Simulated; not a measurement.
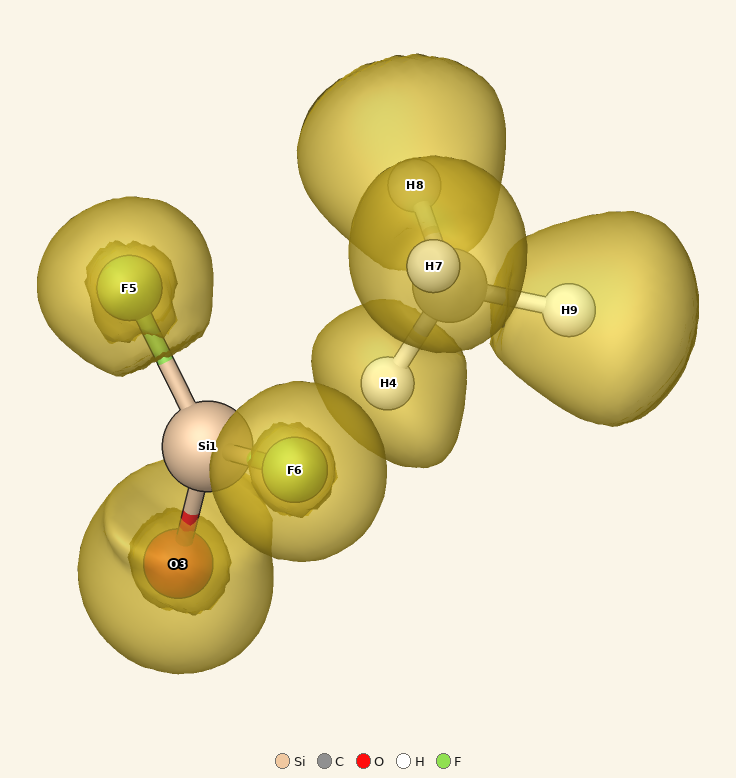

Figure. F$_{2}$OSi···CH$_{4}$. Isosurface of the ELF at 0.75 (yellow), seen at an oblique angle. Core shells and regions of very low density are left out.

The product side of a reaction path; geometry: PBE0-D4/def2-TZVP.

Computed with RKS PBE0-D4/def2-TZVPP.

Input

```
crystal:
  periodic: [false, false, false]
  atoms:
    - {symbol: Si, position_ang: [-1.192918, 0.084495, 0.918018]}
    - {symbol: C, position_ang: [0.932306, -0.070273, -0.814980]}
    - {symbol: O, position_ang: [-2.400410, 0.032199, 0.023606]}
    - {symbol: H, position_ang: [-0.158679, -0.083485, -0.987056]}
    - {symbol: F, position_ang: [-0.474792, 1.367205, 1.465226]}
    - {symbol: F, position_ang: [-0.581560, -1.101773, 1.743800]}
    - {symbol: H, position_ang: [1.234160, -0.294235, 0.209723]}
    - {symbol: H, position_ang: [1.304472, 0.912539, -1.095402]}
    - {symbol: H, position_ang: [1.337421, -0.846571, -1.462936]}
basis:
  gaussian: {orbitals: def2-TZVPP}
hamiltonian: {xc: pbe0, dispersion: d4}
output: {orbitals: {seedname: orbitals}}
```

Launched as:

```sh
dft run in.yaml --threads 4 --pin off --events-out ev --progress --plain --max-ram 9574MiB
```

Q: Describe the localisation domains.

A: At this value the surface marks out four regions around hydrogen nuclei, two regions wrapped around F (its lone pairs, merged into a ring or cap) and one region wrapped around O (its lone pairs, merged into a ring or cap). Along the contacts the grid gives the following. Si1···H4 (2.17 Å): the ELF climbs to about 1 towards the hydrogen, whose own shell it is. Si–O (1.50 Å): the ELF peaks at about 0.80 between the atoms, as expected for a polar covalent bond.

Timing: the PBE0-D4/def2-TZVPP run behind this (9 atoms in its input) took 3.9 s of wall time on 4 threads of Intel Xeon at 2.5 GHz. The host was shared with other jobs. The program was a development build.
